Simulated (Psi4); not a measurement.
# CH (SMILES [CH]) at UCCSD(T)/def2-TZVPPD

Aim: the vertical doublet–quartet gap of CH at UCCSD(T)/def2-TZVPPD, from 2 runs. 

The results are computed with Psi4 1.11.

8 further runs of the same task are left out: 7 that didn't finish, 1 set aside as unsound or not needed.

## Step 1: The structure to begin with

CH: 2 atoms, total charge 0, spin state doublet. As SMILES, `[CH]`. The shape is that of a PBE0-D4/def2-TZVP optimisation.

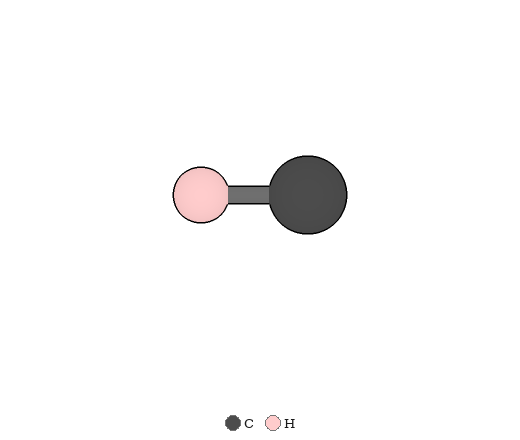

The structure, seen from a chosen angle (carbon dark grey, hydrogen pink).

## Step 2: A single-point energy at UCCSD(T)/def2-TZVPPD

The input, job.py:

```python
import psi4

psi4.set_memory('2200 MB')
psi4.set_num_threads(1)
psi4.core.set_output_file('ch.out', False)

molecule = psi4.geometry("""
0 2
C      0.00000000     0.00000000    -0.00767229
H      0.00000000     0.00000000     2.11346970
units au
symmetry c1
""")

psi4.set_options({
    'basis': 'def2-TZVPPD',
    'reference': 'uhf',
    'puream': True,
    'e_convergence': 1e-09,
    'd_convergence': 1e-08,
    'scf_type': 'pk',
    'num_frozen_docc': 1,
    'maxiter': 100,
})

e = psi4.energy('ccsd(t)', molecule=molecule)
print(f'ccsd(t) energy: {e:.10f} Eh')
```

Command:

```sh
$ python job.py
```

ch.out, cut to the lines that bear on the results:

```text
[...]
  Running in c1 symmetry.
[...]
  Nuclear repulsion =    2.828664949487894
[...]
  Multiplicity = 2
[...]
  Nalpha       = 4
  Nbeta        = 3
[...]
    Number of basis functions: 54
[...]
   @UHF iter   1:   -38.26950430222612   -8.00297e-01   2.27240e-03 DIIS/ADIIS
[...]
   @UHF iter  11:   -38.28268516125860   -1.78062e-11   9.06540e-09 DIIS
[...]
   @S^2 Observed:                7.596197160E-01
[...]
    Orbital Energies [Eh]
    ---------------------
    Alpha Occupied:
       1A    -11.326698     2A     -0.878672     3A     -0.472773
       4A     -0.425439
    Alpha Virtual:
       5A      0.031435     6A      0.079463     7A      0.168564
       8A      0.241389     9A      0.257375    10A      0.267077
      11A      0.281538    12A      0.281680    13A      0.302719
      14A      0.320757    15A      0.358049    16A      0.457658
      17A      0.479447    18A      0.492877    19A      0.518893
      20A      0.823125    21A      0.915700    22A      0.930305
      23A      1.005837    24A      1.006761    25A      1.141986
[...]
  @UHF Final Energy:   -38.28268516125860
   => Energetics <=
    Nuclear Repulsion Energy =              2.8286649494878944
    One-Electron Energy =                 -56.5968634172382110
    Two-Electron Energy =                  15.4855133064917148
    Total Energy =                        -38.2826851612585983
  UHF NO Occupations:
  HONO-2 :    2  A 1.9994764
  HONO-1 :    3  A 1.9957057
[...]
 Multipole Moments:
 ------------------------------------------------------------------------------------
     Multipole            Electronic (a.u.)      Nuclear  (a.u.)        Total (a.u.)
 ------------------------------------------------------------------------------------
 L = 1.  Multiply by 2.5417464519 to convert [e a0] to [Debye]
 Dipole X            :          0.0000000            0.0000000            0.0000000
 Dipole Y            :          0.0000000            0.0000000            0.0000000
 Dipole Z            :         -0.3492692            0.9707437            0.6214745
 Magnitude           :                                                    0.6214745
[...]
      * MP2 total energy                      =  -38.383550767704939
[...]
      * CCSD total energy                     =  -38.408316650588809
[...]
      * CCSD(T) total energy                     =  -38.411670337721617
```

Standard output:

```text
ccsd(t) energy: -38.4116703377 Eh
```

Run time: 52 s. Hardware: 1 thread of Intel Xeon at 2.50GHz (Skylake/Cascade Lake), shared host; peak memory 0.29 GiB.

## Step 3: The quartet, same level

The input, ch.in:

```
memory 2200 MB

molecule geom {
  0 4
  C
  H 1 1.12246
  symmetry c1
  no_reorient
  no_com
}

set {
  basis def2-TZVPPD
  reference uhf
  puream true
  e_convergence 1e-09
  d_convergence 1e-08
  scf_type pk
  num_frozen_docc 1
  maxiter 100
}

energy_value = energy("ccsd(t)")
```

Command:

```sh
$ psi4 ch.in ch.out -n 1
```

ch.out, cut to the lines that bear on the results:

```text
[...]
  Running in c1 symmetry.
[...]
  Nuclear repulsion =    2.828664953780091
[...]
  Multiplicity = 4
[...]
  Nalpha       = 5
  Nbeta        = 2
[...]
    Number of basis functions: 54
[...]
   @UHF iter   1:   -38.26907814139462   -7.99870e-01   2.31792e-03 DIIS/ADIIS
[...]
   @UHF iter  11:   -38.28879840655347   -1.73372e-11   8.77640e-09 DIIS
[...]
   @S^2 Observed:                3.754255342E+00
[...]
    Orbital Energies [Eh]
    ---------------------
    Alpha Occupied:
       1A    -11.302095     2A     -0.938565     3A     -0.562947
       4A     -0.435764     5A     -0.435764
    Alpha Virtual:
       6A      0.078554     7A      0.163125     8A      0.244054
       9A      0.244054    10A      0.246071    11A      0.280888
      12A      0.280888    13A      0.285943    14A      0.285943
      15A      0.349763    16A      0.458163    17A      0.458163
      18A      0.461867    19A      0.523414    20A      0.815314
      21A      0.903358    22A      0.903358    23A      0.985624
      24A      0.985624    25A      1.103198    26A      1.265937
[...]
  @UHF Final Energy:   -38.28879840655347
   => Energetics <=
    Nuclear Repulsion Energy =              2.8286649537800912
    One-Electron Energy =                 -56.6547319061348489
    Two-Electron Energy =                  15.5372685458012914
    Total Energy =                        -38.2887984065534681
  UHF NO Occupations:
  HONO-2 :    3  A 1.0000000
  HONO-1 :    4  A 1.0000000
[...]
 Multipole Moments:
 ------------------------------------------------------------------------------------
     Multipole            Electronic (a.u.)      Nuclear  (a.u.)        Total (a.u.)
 ------------------------------------------------------------------------------------
 L = 1.  Multiply by 2.5417464519 to convert [e a0] to [Debye]
 Dipole X            :          0.0000000            0.0000000            0.0000000
 Dipole Y            :          0.0000000            0.0000000            0.0000000
 Dipole Z            :         -0.7407187            0.9707437            0.2300250
 Magnitude           :                                                    0.2300250
[...]
      * MP2 total energy                      =  -38.367296827233467
[...]
      * CCSD total energy                     =  -38.383432380316364
[...]
      * CCSD(T) total energy                     =  -38.385828848959420
[...]
```

Run time: 43 s. Hardware: 1 thread of Intel Xeon at 2.50GHz (Skylake/Cascade Lake), shared host; peak memory 0.3 GiB.

## Step 4: Outcome

At UCCSD(T)/def2-TZVPPD, 1 core orbital frozen:

```
                                                           quantity         value
                                              doublet: total energy  -38.41167 Eh
doublet: HOMO energy (Hartree–Fock orbitals) (highest over α and β)     -11.58 eV
 doublet: LUMO energy (Hartree–Fock orbitals) (lowest over α and β)       0.86 eV
                doublet: correlation energy (1 core orbital frozen)    -129.0 mEh
                                            doublet: (T) correction     -3.35 mEh
                         doublet: ⟨S²⟩ of the reference determinant         0.760
                                             doublet: T1 diagnostic         0.017
                                              quartet: total energy  -38.38583 Eh
quartet: HOMO energy (Hartree–Fock orbitals) (highest over α and β)     -11.86 eV
 quartet: LUMO energy (Hartree–Fock orbitals) (lowest over α and β)       0.93 eV
                quartet: correlation energy (1 core orbital frozen)     -97.0 mEh
                                            quartet: (T) correction     -2.40 mEh
                         quartet: ⟨S²⟩ of the reference determinant         3.754
                                             quartet: T1 diagnostic         0.031
                   vertical energy of the quartet above the doublet      0.703 eV
```

**Reading.** At this shape the quartet lies 0.70 eV (16.2 kcal/mol) above the doublet. The triples (doublet) make up 2.6 % of the correlation energy. The triples (quartet) make up 2.5 % of the correlation energy.
